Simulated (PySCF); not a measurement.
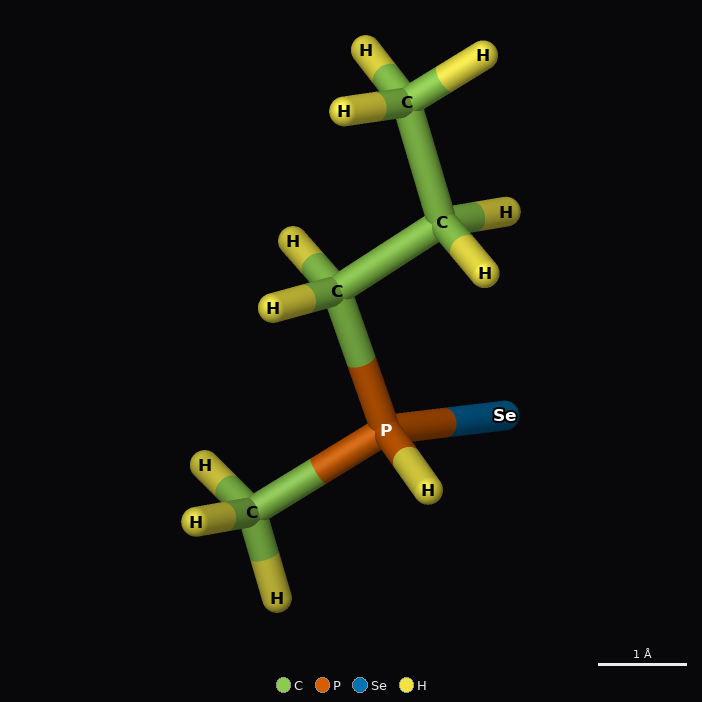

Stick drawing of a structure. Every bond is drawn as one stick, whatever its order.

The geometry was computed by an optimisation with GFN2-xTB. No frequency run is at hand to confirm it as a minimum.

What does the picture show?

Formula C₄H₁₁PSe. SMILES: `CCC[P@@H](C)=[Se]`. It has no ring. The point group is C1. Coordination: 4 C tetrahedral; 1 P tetrahedral.

The TDDFT PBE0/def2-SVPD run behind this (17 atoms in its input) took 42 s on one thread of Arm Neoverse V1, with a peak memory of 0.88 GiB. The host was shared, so the time is rough.
